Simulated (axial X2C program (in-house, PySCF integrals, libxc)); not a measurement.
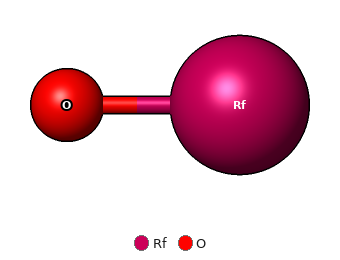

Figure 1. The molecule at the reference distance of 1.817 Å.

## Diatomic calculation in the non-relativistic limit for RfO

System: RfO, single determinant with M_S = 1 and |Λ| = 2.
Method: M06, spin-free X2C-1e, speed of light times 100, Rf dyall-v2z, O dyall-v2z (cores contracted) (axial X2C program (in-house, PySCF integrals, libxc)).

## Output
```
spin-free X2C-1e  M06
basis functions 160  fitting functions 1075  grid points 5077
iter        total energy     max residual
   1     -34415.192248099     5.47e-01
   2     -34415.197845150     2.13e-02
   3     -34415.200491254     1.17e-01
   4     -34415.201113979     4.91e-03
   5     -34415.201221350     1.50e-02
   6     -34415.201242800     3.37e-03
   7     -34415.201247666     2.60e-03
   8     -34415.201248713     8.14e-04
   9     -34415.201248904     2.46e-04
  10     -34415.201248941     1.63e-04
  11     -34415.201248942     1.32e-05
converged
one-electron -47753.72650845  Coulomb 13638.23153544  exact exchange -144.86177012  xc functional -397.15349838  nuclear repulsion 242.30899256
```

## The points of the curve

| R (Å) | E (hartree) | dipole (D; origin at the first atom, positive when the second is positive) | highest filled (eV) | lowest empty (eV) |
| --- | --- | --- | --- | --- |
| 1.581 | −34415.134484 | −1.40 | −3.76 | −1.86 |
| 1.653 | −34415.172969 | −2.09 | −3.91 | −2.00 |
| 1.708 | −34415.189776 | −2.59 | −4.02 | −2.11 |
| 1.762 | −34415.198644 | −3.06 | −4.12 | −2.22 |
| 1.817 | −34415.201249 | −3.52 | −4.22 | −2.33 |
| 1.881 | −34415.198215 | −4.02 | −4.33 | −2.46 |
| 1.944 | −34415.190328 | −4.50 | −4.43 | −2.58 |
| 2.026 | −34415.175213 | −5.08 | −4.55 | −2.73 |
| 2.126 | −34415.152119 | −5.72 | −4.68 | −2.89 |
| 2.271 | −34415.114902 | −6.48 | −4.81 | −3.05 |

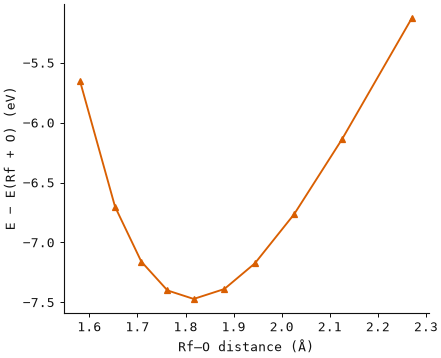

Figure 2. Energy at 10 bond lengths, for one set of occupations held fixed; the line joins the points. A polynomial of degree 6 through 9 points gives rₑ = 1.817 Å, ωₑ = 895.2 cm⁻¹, ωₑxₑ = 2.7 cm⁻¹ and Bₑ = 0.3385 cm⁻¹. The minimum lies 7.47 eV below Rf + O, each computed as one determinant at the same level.

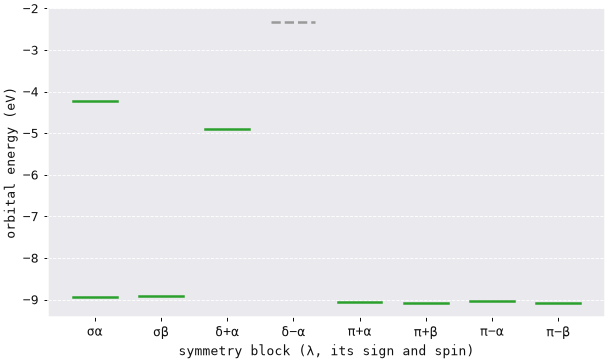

Figure 3. Orbital energies near the frontier at 1.82 Å, filled (solid) and empty (dashed); a label such as π−α means λ = −1 and α spin. The highest filled orbital (σα; 83 % Rf s, 8 % Rf p) lies at −4.22 eV, the lowest empty one (δ−α; 100 % Rf d) at −2.33 eV.

## Input file
```
{"zs": [104, 8], "q": 0, "bas": ["dyall-v2z", "dyall-v2z"], "levels": ["PBE0", "HF", "M06", "BHandHLYP"], "cc": false, "r0": 1.97, "npts": 10, "nst": 2, "ntry": 6, "opt": {"cfac": 100}}
```

The line is the task of a batch: nuclear charges, charge, bases, the levels to run, a first guess of the distance and further settings. This report covers M06 without spin-orbit coupling. The log is that of the reference distance 1.817 Å.

Launched within a batch (the task file carries these settings):
```bash
python <driver script> task.json out
```

## Key numbers

| quantity | value |
| --- | --- |
| outcome | converged |
| bond length rₑ | 1.817 Å |
| ωₑ | 895.2 cm⁻¹ |
| energy at the minimum | −34415.20125 hartree |
| depth below the fragments | 7.47 eV |
| largest ⟨S²⟩ along the curve | 2.13 |
| hardware | 1 thread of Arm Neoverse N1, 16 GiB of memory available, shared host |
| wall time | 17 s |
| peak memory | 0.32 GiB |

## Notes

Caveats: the speed of light is raised 100-fold, which removes relativity, so these aren't the values of the real molecule.
